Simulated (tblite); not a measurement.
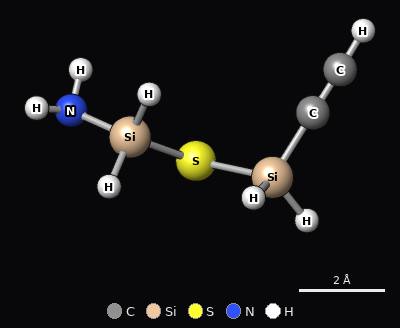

This is the input geometry for a relaxation of C2H7NSSi2. A ball-and-stick model, seen face on.

Level of theory: GFN2-xTB geometry optimisation, gas phase (tblite 0.8.0).

```xyz
13

C     3.3810    1.1419   -0.0035
C     2.6548    0.2190   -0.3037
Si    1.5755   -1.1694   -0.7417
S    -0.3047   -0.3932   -1.5405
Si   -1.6844   -0.1488    0.0759
N    -3.1133    0.7786   -0.5020
H     4.0004    1.9840    0.2460
H     1.2149   -1.9722    0.4237
H     2.2430   -2.0034   -1.7587
H    -1.0677    0.5367    1.2144
H    -2.1949   -1.4597    0.5362
H    -3.8589    0.6933    0.2278
H    -2.8502    1.7937   -0.6143
```

What does the optimiser find from here?

Answer. The atom that moves furthest after the best rigid fit is H13 (1.09 Å). Largest moves by element: H 1.09 Å, C 0.57 Å, Si 0.43 Å, N 0.31 Å, S 0.23 Å. Some distances before and after: Si5–N6 1.799 → 1.710 Å, N6–H12 1.047 → 1.005 Å, Si3–S4 2.185 → 2.147 Å, C2–Si3 1.812 → 1.848 Å. Among the angles between lasting bonds that change: Si5–N6–H12 107.4° → 120.4°, Si5–N6–H13 109.4° → 119.4°, N6–Si5–H10 110.0° → 117.4°. Among other motions, groups turn about Si3–S4 by about 30°. After 120 geometry steps the energy has fallen by 8.70 kcal/mol.

The structure at the end:

```xyz
13

C     2.9452    1.0297    0.3501
C     2.3785    0.0905   -0.1426
Si    1.4346   -1.2819   -0.9432
S    -0.4720   -0.5371   -1.5913
Si   -1.3952    0.1259    0.2343
N    -2.9438    0.6111   -0.3054
H     3.4555    1.8411    0.7848
H     1.2314   -2.3514    0.0308
H     2.0779   -1.6963   -2.1799
H    -0.5311    1.1557    0.8106
H    -1.5510   -1.0023    1.1442
H    -3.5755    1.0814    0.3193
H    -3.0589    0.9340   -1.2521
```

The end point in the same view:

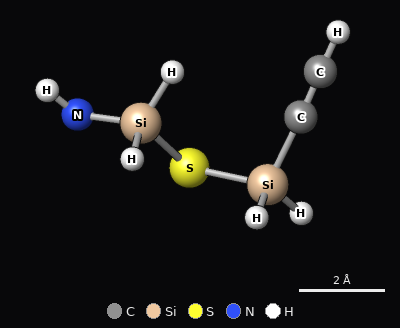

Cost: the GFN2-xTB geometry optimisation behind this (13 atoms in its input) took 0.87 s on one thread of Arm Neoverse V1, with a peak memory of 0.18 GiB. The host was shared, so the time is rough.
